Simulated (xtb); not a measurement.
# GePH3Cl− (SMILES [PH2][GeH-][Cl]): GFN2-xTB

Aim: the vertical singlet–triplet gap of GePH3Cl− at GFN2-xTB, from 2 runs. 

The results are computed with xtb 6.7.1.

2 further runs of the same task are left out: 1 for a known fault of the program, 1 set aside as unsound or not needed.

## 1. The system as given

GePH3Cl− has 6 atoms, charge -1, and is taken as a singlet. As SMILES, `[PH2][GeH-][Cl]`. The shape comes from GFN2-xTB, which is rough for such elements, and wasn't checked as a minimum. This is one conformer, not always the lowest.

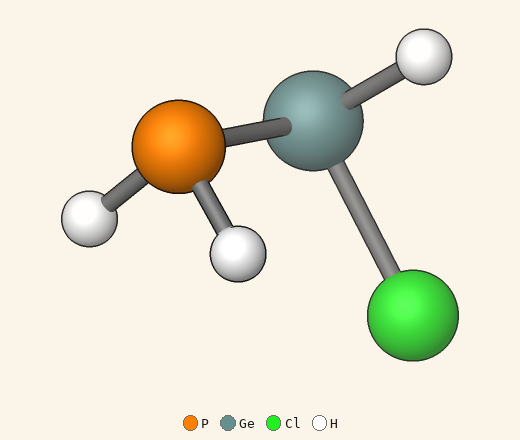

Viewed from a chosen angle; phosphorus orange, germanium teal, chlorine green, hydrogen white.

## 2. Energy and gradient at GFN2-xTB

start.xyz reads:

```xyz
6

P     -0.279080     0.005500    -1.357530
Ge     0.680280    -0.990620     0.633140
Cl    -0.210770     0.402310     2.235800
H     -1.514720    -0.585650    -1.170460
H     -0.701340     1.154480    -0.741550
H      2.025620     0.013980     0.400600
```

The run is started by

```console
$ xtb start.xyz --grad --chrg -1 --gfn 2 -P 1 > out.txt
```

Log:

```text
* xtb version 6.7.1
[...]
          :  # basis functions                  33          :
[...]
          :  # electrons                        20          :
[...]
          :  Hamiltonian                  GFN2-xTB          :
[...]
          :  net charge                         -1          :
          :  unpaired electrons                  0          :
[...]
   *** convergence criteria satisfied after 14 iterations ***
[...]
         ::                     SUMMARY                     ::
         :::::::::::::::::::::::::::::::::::::::::::::::::::::
         :: total energy             -10.825933933974 Eh    ::
         :: gradient norm              0.000648837383 Eh/a0 ::
         :: HOMO-LUMO gap              3.879193470113 eV    ::
         ::.................................................::
         :: SCC energy               -10.850590331953 Eh    ::
         :: -> isotropic ES            0.101743007342 Eh    ::
         :: -> anisotropic ES         -0.006809875604 Eh    ::
         :: -> anisotropic XC         -0.000932231990 Eh    ::
         :: -> dispersion             -0.005524351254 Eh    ::
         :: repulsion energy           0.024656397979 Eh    ::
         :: add. restraining           0.000000000000 Eh    ::
         :: total charge              -1.000000000000 e     ::
         :::::::::::::::::::::::::::::::::::::::::::::::::::::
[...]
        10        2.0000           -0.1803981              -4.9089 (HOMO)
        11                         -0.0378404              -1.0297 (LUMO)
[...]
     #   Z          covCN         q      C6AA      α(0)
     1  15 P        2.876    -0.541   186.952    24.570
     2  32 Ge       2.524     0.236   218.415    29.006
     3  17 Cl       0.792    -0.478   114.814    16.391
     4   1 H        0.977     0.003     2.990     2.702
     5   1 H        0.978     0.042     2.421     2.432
     6   1 H        0.812    -0.262    17.194     6.510
[...]
     #   Z sym  total        # sym  WBO       # sym  WBO       # sym  WBO
 ---------------------------------------------------------------------------
     1  15 P    2.946 --     5 H    0.978     4 H    0.973     2 Ge   0.928
     2  32 Ge   2.724 --     1 P    0.928     3 Cl   0.893     6 H    0.871
     3  17 Cl   0.923 --     2 Ge   0.893
     4   1 H    1.000 --     1 P    0.973
     5   1 H    0.998 --     1 P    0.978
     6   1 H    0.931 --     2 Ge   0.871
 ---------------------------------------------------------------------------
[...]
molecular dipole:
                 x           y           z       tot (Debye)
 q only:       -0.289      -0.731      -0.614
   full:       -0.415      -0.461      -0.925       2.831
molecular quadrupole (traceless):
[...]
          | TOTAL ENERGY              -10.825933933974 Eh   |
          | GRADIENT NORM               0.000648837383 Eh/α |
          | HOMO-LUMO GAP               3.879193470113 eV   |
           -------------------------------------------------
[...]
```

Standard error:

```text
normal termination of xtb
```

It took 0.025 s on 1 thread of AMD EPYC 9R45 (Zen 5), shared host.

## 3. The triplet, same level

geom.xyz reads:

```xyz
6
start
P     -0.27908000     0.00550000    -1.35753000
Ge     0.68028000    -0.99062000     0.63314000
Cl    -0.21077000     0.40231000     2.23580000
H     -1.51472000    -0.58565000    -1.17046000
H     -0.70134000     1.15448000    -0.74155000
H      2.02562000     0.01398000     0.40060000
```

The run is started by

```console
$ xtb geom.xyz --chrg -1 -u 2 --gfn2 --grad > geom.out 2> xtb.err
```

Log, cut to the lines that bear on the results:

```text
* xtb version 6.7.1
[...]
          :  # basis functions                  33          :
[...]
          :  # electrons                        20          :
[...]
          :  Hamiltonian                  GFN2-xTB          :
[...]
          :  net charge                         -1          :
          :  unpaired electrons                  2          :
[...]
   *** convergence criteria satisfied after 22 iterations ***
[...]
         ::                     SUMMARY                     ::
         :::::::::::::::::::::::::::::::::::::::::::::::::::::
         :: total energy             -10.676678978859 Eh    ::
         :: gradient norm              0.088307912040 Eh/a0 ::
         :: HOMO-LUMO gap              0.243048655041 eV    ::
         ::.................................................::
         :: SCC energy               -10.701335376839 Eh    ::
         :: -> isotropic ES            0.093402872720 Eh    ::
         :: -> anisotropic ES         -0.013950537560 Eh    ::
         :: -> anisotropic XC         -0.002497467629 Eh    ::
         :: -> dispersion             -0.005282780663 Eh    ::
         :: repulsion energy           0.024656397979 Eh    ::
         :: add. restraining           0.000000000000 Eh    ::
         :: total charge              -1.000000000005 e     ::
         :::::::::::::::::::::::::::::::::::::::::::::::::::::
[...]
        11        0.9910           -0.0381567              -1.0383 (HOMO)
        12        0.0090           -0.0292248              -0.7952 (LUMO)
[...]
molecular dipole:
                 x           y           z       tot (Debye)
 q only:       -0.173      -0.720      -0.113
   full:       -0.233      -0.638      -0.391       1.993
molecular quadrupole (traceless):
[...]
          | TOTAL ENERGY              -10.676678978859 Eh   |
          | GRADIENT NORM               0.088307912040 Eh/α |
          | HOMO-LUMO GAP               0.243048655041 eV   |
           -------------------------------------------------
[...]
```

Standard error:

```text
normal termination of xtb
```

It took 0.025 s on 1 thread of AMD EPYC 9R45 (Zen 5), shared host.

## 4. Outcome

At GFN2-xTB:

| quantity | value |
| --- | --- |
| singlet: total energy | -10.82593 Eh |
| singlet: HOMO energy | -4.91 eV |
| singlet: LUMO energy | -1.03 eV |
| singlet: HOMO–LUMO gap | 3.88 eV |
| singlet: dispersion energy | -14.50 kJ/mol |
| singlet: largest force on an atom | 0.025 eV/Å |
| singlet: mean polarisability (D4 model) | 81.6 bohr³ |
| triplet: total energy | -10.67668 Eh |
| triplet: HOMO energy (partly filled) | -1.04 eV |
| triplet: LUMO energy | -0.80 eV |
| triplet: dispersion energy | -13.87 kJ/mol |
| triplet: largest force on an atom | 3.454 eV/Å |
| triplet: mean polarisability (D4 model) | 80.9 bohr³ |
| vertical energy of the triplet above the singlet | 4.061 eV |

The method runs without spin polarisation, so open shells lack the exchange term that lowers high spin: such gaps come out too high and can have the wrong sign. At this shape the triplet lies 4.06 eV (94 kcal/mol) above the singlet. For an anion a state so high probably lies above electron detachment.
